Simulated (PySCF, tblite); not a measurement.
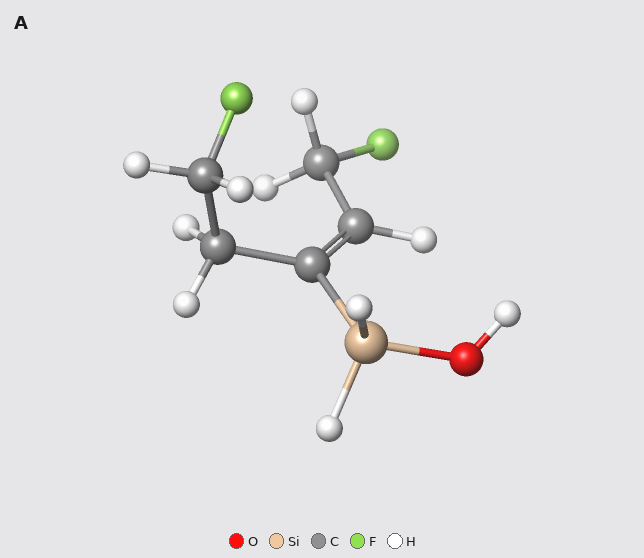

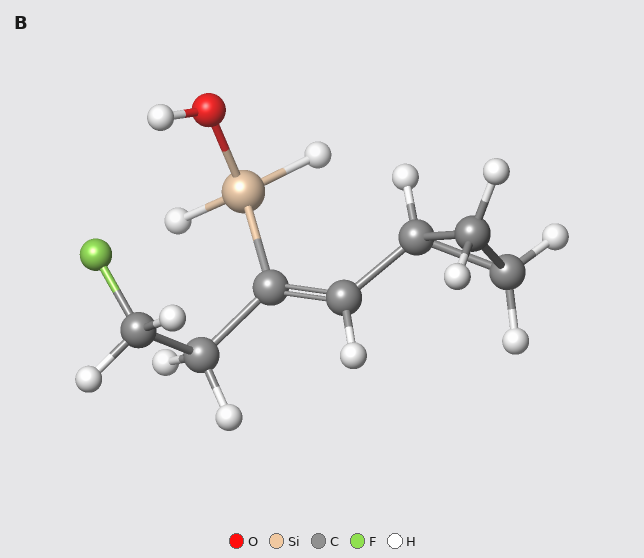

Two related species, optimised with GFN2-xTB; properties computed with PySCF 2.14.0. Both: charge 0, singlet.

**Identify both.**

A is C5H10F2OSi (O[SiH2]/C(=C/CF)CCF), B is C7H13FOSi (O[SiH2]/C(=C\C1CC1)CCF).

Compare them. With PBE0/pcSseg-1: dipole moment (D), HOMO–LUMO gap (eV), HOMO energy (Kohn–Sham orbital) (eV), shielding of Si (ppm), Hirshfeld charge of Si (e), IAO charge of Si (e). With GFN2-xTB: mean Si–C length (Å), mean Si–H length (Å), mean Si–O length (Å).

| quantity | A | B |
| --- | --- | --- |
| dipole moment (D) | 2.35 | 3.09 |
| HOMO–LUMO gap (eV) | 7.17 | 6.42 |
| HOMO energy (Kohn–Sham orbital) (eV) | −7.56 | −6.90 |
| shielding of Si (ppm) | 384.0 | 376.3 |
| Hirshfeld charge of Si (e) | 0.39 | 0.38 |
| IAO charge of Si (e) | 1.01 | 0.99 |
| mean Si–C length (Å) | 1.892 | 1.897 |
| mean Si–H length (Å) | 1.463 | 1.462 |
| mean Si–O length (Å) | 1.621 | 1.625 |

Each is one conformer, and GFN2-xTB frequency runs at these geometries show minima.

The geometry is semi-empirical. Around Si such bond lengths and angles can be off by a tenth of an ångström or more and by several degrees, and values that hang on the shape move with them.

Wall times with 19 to 23 atoms in the input: PBE0/pcSseg-1 NMR shielding in PySCF (2 runs), 37 to 56 s each. They ran on one thread of Arm Neoverse V1. Each time covers all that its run computed. The hosts were shared with other jobs, which can slow a run.
